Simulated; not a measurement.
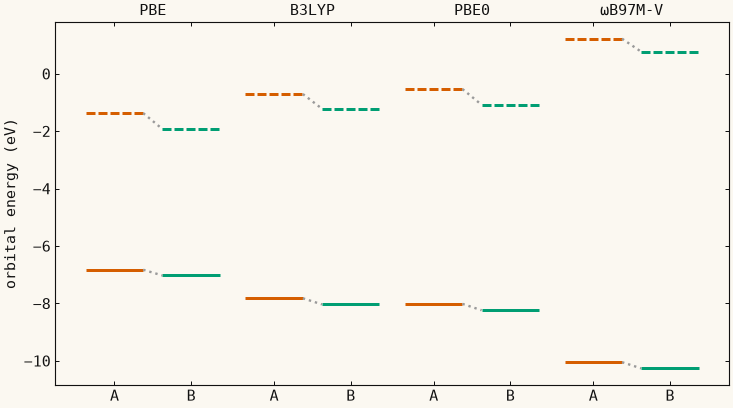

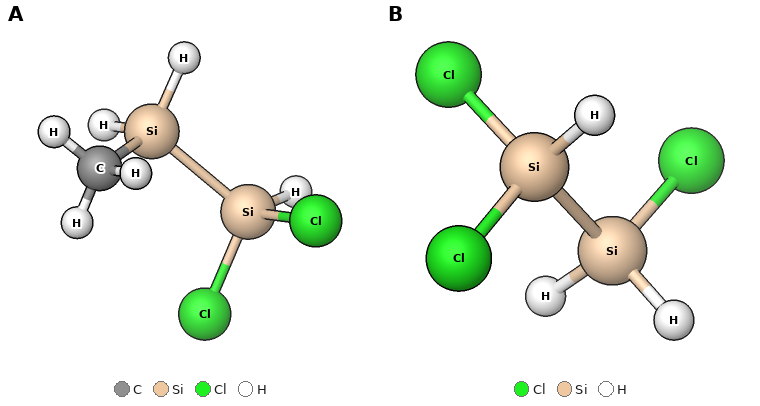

One change: A, CH₆Cl₂Si₂ (SMILES C[SiH2][SiH](Cl)Cl), becomes B, Si₂H₃Cl₃ (SMILES Cl[SiH2][SiH](Cl)Cl). CH₃ on Si is replaced by Cl. HOMO (solid) and LUMO (dashed) computed in def2-TZVPP at PBE0-D4/def2-TZVP geometries, both minima by their frequencies, gas phase. Empty levels above zero depend strongly on the basis.

> What does the change do to HOMO and LUMO?

PBE: the HOMO falls by 0.20 eV, the LUMO falls by 0.55 eV, and the separation goes from 5.46 to 5.10 eV. B3LYP: the HOMO falls by 0.21 eV, the LUMO falls by 0.51 eV, and the separation goes from 7.12 to 6.82 eV. PBE0: the HOMO falls by 0.22 eV, the LUMO falls by 0.55 eV, and the separation goes from 7.48 to 7.16 eV. ωB97M-V: the HOMO falls by 0.22 eV, the LUMO falls by 0.45 eV, and the separation goes from 11.27 to 11.03 eV.

> Do the functionals agree on the effect?

They agree on the direction for both levels; the HOMO shift lies between −0.22 and −0.20 eV and the LUMO shift between −0.55 and −0.45 eV, while the separations themselves differ by up to 5.9 eV between functionals.

Note: one conformer of each flexible molecule.
